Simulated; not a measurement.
**Single-point calculation of Pt**

The run: single-point calculation of Pt (slab, 4 atoms in the cell). Method and program: DFT, PBE, all-electron LAPW, scalar-relativistic.

The run did not end well. It belongs to a series of runs on one base structure; here: field of 0.1 V/A along the normal, LAPW. Figures and captions count atoms from 1; the log counts them from 0 in places.

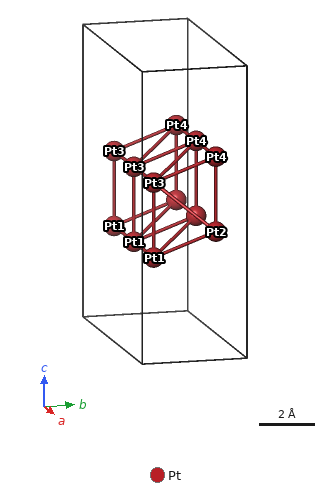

**Figure 1.** The input geometry (ball-and-stick view of the 3 × 1 repeat of the cell, with the vacuum cut short, seen slightly off an axis; atoms are numbered from 1 in the order of the input). An atom can appear more than once, as a periodic image.

### The input
```yaml
crystal:
  lattice:
    - [2.8085470212, 0.0, 0.0]
    - [0.0, 3.971885288, 0.0]
    - [0.0, 0.0, 20.2128]
  atoms:
    - { symbol: Pt, position: [0.25, 0.25, 0.4017969771] }
    - { symbol: Pt, position: [0.75, 0.75, 0.4591172155] }
    - { symbol: Pt, position: [0.25, 0.25, 0.5408827829] }
    - { symbol: Pt, position: [0.75, 0.75, 0.5982030241] }
kpoints:
  mp_grid: { grid: [14, 10, 1] }
scf:
  occupations: { method: fermi_dirac, width: 0.1 }
hamiltonian:
  xc: pbe
  pseudopotentials: { kind: all_electron, lapw: { basis_error: 0.001 } }
output:
  forces: true
  stress: true
  eigenvalues: true
efield:
  axis: 3
  amplitude: 0.1
  dipole_correction: true
```

Launched with:
```bash
dft run input.yaml --threads 1 --pin off --max-ram 3584MiB --backend cpu --events-out ev --progress --plain --runs-dir out
```

### The program's output
```
LAPW: plane waves up to 8.714 Å⁻¹, error target 1.0e-3 eV per atom; small_component_spin mean_spin; Pt in spheres of 1.347 Å, 42 of its electrons in bands, Dirac shells [] (how accurate: hamiltonian.pseudopotentials.lapw.basis_error, Limitations)
Engine: dft, aarch64-unknown-linux-gnu
Pseudopotentials: kind: all_electron
Pseudopotential: Pt, LAPW, valence charge 42, lapw/all_electron/scalar/gaussian/Pt, Koelling and Harmon's equation, gaussian nucleus
Functional definition: PBE
  parameter kappa = 0.804
  parameter beta = 0.06672455060314922
  exchange = pbe_x(kappa = kappa, mu = beta*pi^2/3)
  correlation = pbe_c(beta = beta)
Crystal: 4 atoms, lattice volume = 225.478 Å³
Basis set: ecut = 289.3246656246916 eV, 2521 PW (Γ), exchange–correlation at level 2
Bands: 101, of which v1, the nominal top of the filled ones, is band 84 counted from 1 (83 counted from 0)
Symmetry: 4 space group operations
k-points: 48 of 140
Non-local potential: Pt, projectors of the file, none
Initial density: superposition of atomic densities (neutral atoms: chi_scale 0, normalization atom, screened)
Initial wavefunctions: plane waves of lowest kinetic energy (no species holds an atomic orbital)
Functional: x = pbe(κ = 0.804, μ = 0.2195149727645171), c = pbe(β = 0.06672455060314922)
iter 1 solved again at ethr=5.92e-4 eV; its pass at ethr=1.00e-1 eV (dr2=9.95e-1 eV) is discarded
SCF iter   1: F=—  HF=-2003828.105285 eV  |F-HF|=—  |Δ(HF+E_count)|=         —  Δρ=2.15e-2  dr2=9.95e-1  ethr=5.92e-4  p=0.039 e·Å  D=3.15e-2 V/Å  ΔV_dip=-0.64 eV  dr2_dipole=1.49e-3  V_vac-E_F(+/−)=5.36/4.24 eV  ⟨swp⟩=2.6  Hψ=29144  notcnv=0
efield: sawtooth ramp at fractional position 0.9500 (placed from the atoms, in the widest stretch of the axis that holds none; the zero of the levels goes with the place), width 0.1000; the density the first Hamiltonian is built on has a dipole p = 0.039 e·Å; the dipole correction subtracts the counter field D = 3.15e-2 V/Å, which shifts the + side's vacuum level by -0.64 eV against the − side's; the planar-averaged density in the ramp window peaks in size at 2.5e-7 e/Å³
preconditioner: auto → LDOS  [metal: Δε(μ)=0.018 eV  Ē_g=9.911 eV  σ=0.100 eV  W_gap=0.04  n_scr=60 (ndim 8)  ℏωp=15.6 eV  f_vac=0.679  D(μ)=6.42/eV (n_scr^D=42)  β→1.0]
SCF iter   2: F=—  HF=-2003827.606131 eV  |F-HF|=—  |Δ(HF+E_count)|=   4.99e-1  Δρ=1.04e-2  dr2=8.19e-1  ethr=5.92e-4  p=0.043 e·Å  D=3.41e-2 V/Å  ΔV_dip=-0.69 eV  dr2_dipole=5.08e-6  V_vac-E_F(+/−)=5.81/4.74 eV  ⟨swp⟩=3.0  Hψ=15764  notcnv=0
iter 3 solved again at ethr=4.16e-5 eV; its pass at ethr=4.87e-4 eV (dr2=6.99e-2 eV) is discarded
SCF iter   3: F=—  HF=-2003826.841982 eV  |F-HF|=—  |Δ(HF+E_count)|=   7.64e-1  Δρ=4.83e-3  dr2=6.99e-2  ethr=4.16e-5  p=0.042 e·Å  D=3.36e-2 V/Å  ΔV_dip=-0.68 eV  dr2_dipole=7.86e-5  V_vac-E_F(+/−)=5.82/4.74 eV  ⟨swp⟩=2.0  Hψ=25454  notcnv=0
SCF iter   4: F=—  HF=-2003826.782312 eV  |F-HF|=—  |Δ(HF+E_count)|=         —  Δρ=2.00e-3  dr2=3.65e-2  ethr=4.16e-5  p=0.042 e·Å  D=3.37e-2 V/Å  ΔV_dip=-0.68 eV  dr2_dipole=1.58e-5  V_vac-E_F(+/−)=5.86/4.78 eV  ⟨swp⟩=2.6  Hψ=14037  notcnv=0
the basis was enlarged: its passes take 1.4 MiB over the memory plan, 1 of 1 planned eigensolver slots
SCF iter   5: F=—  HF=-2003826.778873 eV  |F-HF|=—  |Δ(HF+E_count)|=   3.44e-3  Δρ=8.74e-4  dr2=6.68e-3  ethr=2.17e-5  p=0.042 e·Å  D=3.38e-2 V/Å  ΔV_dip=-0.68 eV  dr2_dipole=7.71e-9  V_vac-E_F(+/−)=5.92/4.84 eV  ⟨swp⟩=2.0  Hψ=13996  notcnv=0
SCF iter   6: F=—  HF=-2003826.778266 eV  |F-HF|=—  |Δ(HF+E_count)|=   6.08e-4  Δρ=3.30e-4  dr2=6.26e-4  ethr=3.98e-6  p=0.042 e·Å  D=3.37e-2 V/Å  ΔV_dip=-0.68 eV  dr2_dipole=4.91e-7  V_vac-E_F(+/−)=5.95/4.87 eV  ⟨swp⟩=2.0  Hψ=14006  notcnv=0
```

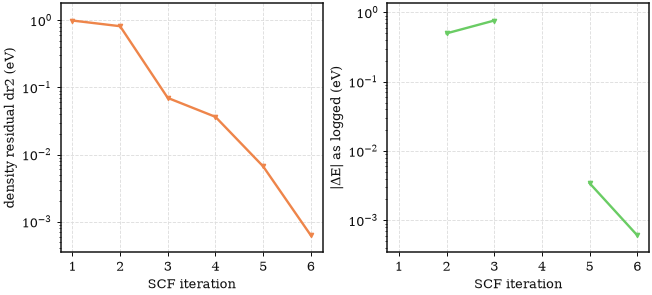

**Figure 2.** Convergence of the self-consistent field: density residual dr2 and size of the energy change against the SCF iteration. The run ended after 6 iterations.

### Outcome

| quantity | value |
| --- | --- |
| outcome | stopped at the time limit |
| hardware | 1 thread of Arm Neoverse V2, 24 GiB of memory available, shared host |
| wall time | 5.7 min |
| peak memory | 1.2 GiB |

### What went wrong

The run was cut off by its time limit, so the output is incomplete.
